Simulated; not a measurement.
## Electronic structure of Br2Cu2 ((CuBr)2 ring) in real space

The calculation's input:

```
crystal:
  periodic: [false, false, false]
  atoms:
    - {symbol: Cu, position_ang: [-0.570314, -0.623254, -0.768926]}
    - {symbol: Br, position_ang: [1.790819, -0.489752, -0.931313]}
    - {symbol: Cu, position_ang: [0.570315, 0.623256, 0.768932]}
    - {symbol: Br, position_ang: [-1.790820, 0.489750, 0.931317]}
basis:
  gaussian: {orbitals: def2-TZVP, initial_orbitals: start.molden}
hamiltonian: {xc: pbe0, dispersion: d4}
scf: {omitted_lower_state_checks: [starts]}
output: {forces: true, orbitals: {seedname: orbitals}}
```

Run with:

```sh
dft run in.yaml --threads 4 --pin off --events-out ev --progress --plain --max-ram 3916MiB
```

Geometry: r2SCAN-D4/def2-SVP; not at a stationary point (largest force 0.8 eV/Å).

Theory: RKS PBE0-D4/def2-TZVP.

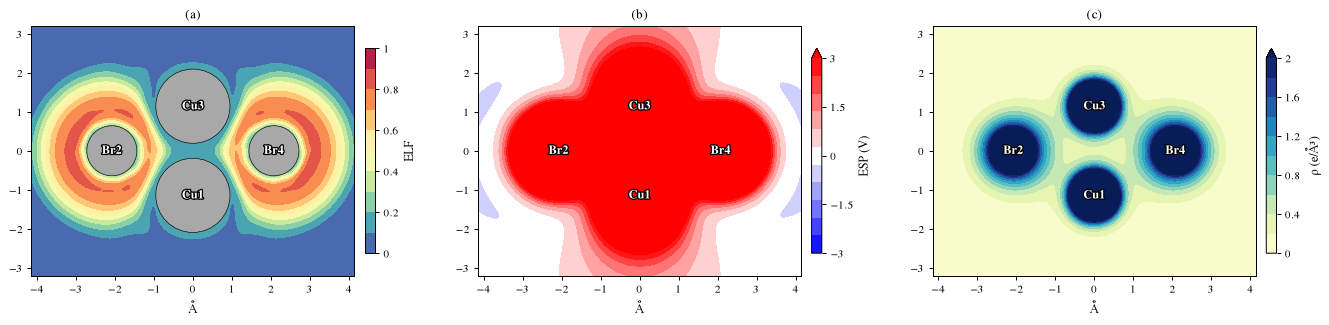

Figure 1. (a) electron localisation function; (b) electrostatic potential; (c) total electron density on the molecular plane. Grey discs cover the atomic cores in the ELF map.

Q: Describe what can be read from this map.

A:
- Atoms in the plane: Cu and Br.
- Cu–Cu (2.28 Å): ρ at the midpoint is about 0.36 e/Å³; the ELF is about 0.15 at the midpoint.
- Cu–Br (2.37 Å): the density is about 0.49 e/Å³ at the midpoint, with its minimum of 0.44 e/Å³ about 1.1 Å from Cu; the ELF peaks at about 0.75 in the valence shell of Br, 1.0 Å from its nucleus, and is about 0.45 at the midpoint.
- In this plane, outside the dense part of the molecule, the potential is most negative (−0.3 V) near Br2 and Br4.

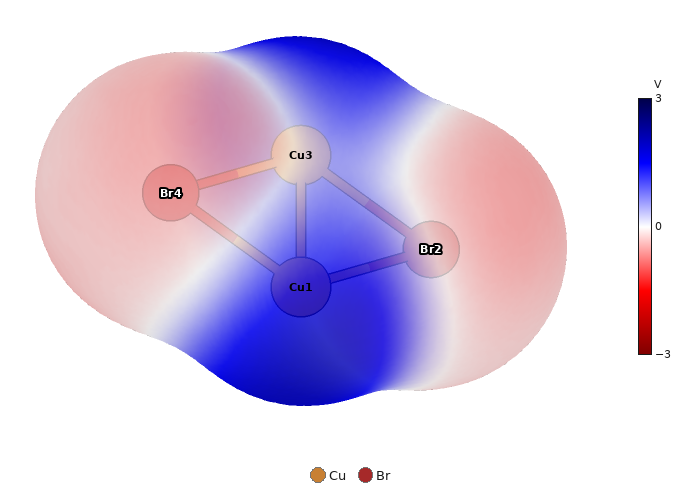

Figure 2. The molecular electrostatic potential painted on the density surface at 0.002 e/bohr³, seen at a tilt; red is negative and blue positive.

Q: Where is the surface potential most negative and most positive?

A: The most negative region (about −0.6 V) lies over Br2 and Br4, the most positive (about +2.1 V) over Cu1 and Cu3.

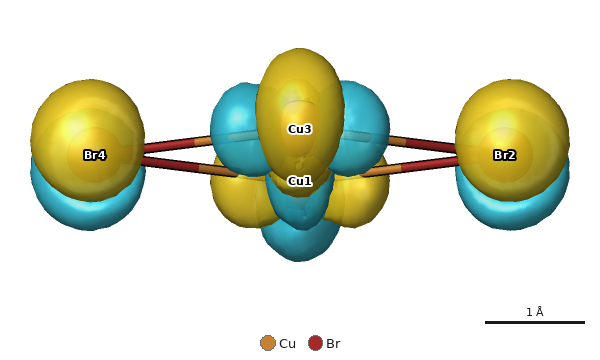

Figure 3. The HOMO at ±0.15 Å⁻³ᐟ² (yellow and cyan are the two phases), seen from one side.

Q: Describe this orbital and give its energy.

A: Its weight (Hirshfeld) is mainly on Cu1 (about 35 %), Cu3 (about 35 %), Br2 (about 15 %) and Br4 (about 15 %); it is symmetric in the molecular plane (an in-plane orbital: σ, lone-pair or in-plane π type); it is ungerade (odd under inversion). Its energy is −7.19 eV.

Run time: the PBE0-D4/def2-TZVP single point behind this (4 atoms in its input) took 6.5 s (wall time) on 4 threads of Arm Neoverse V1. The host was shared, and the program was a development build.
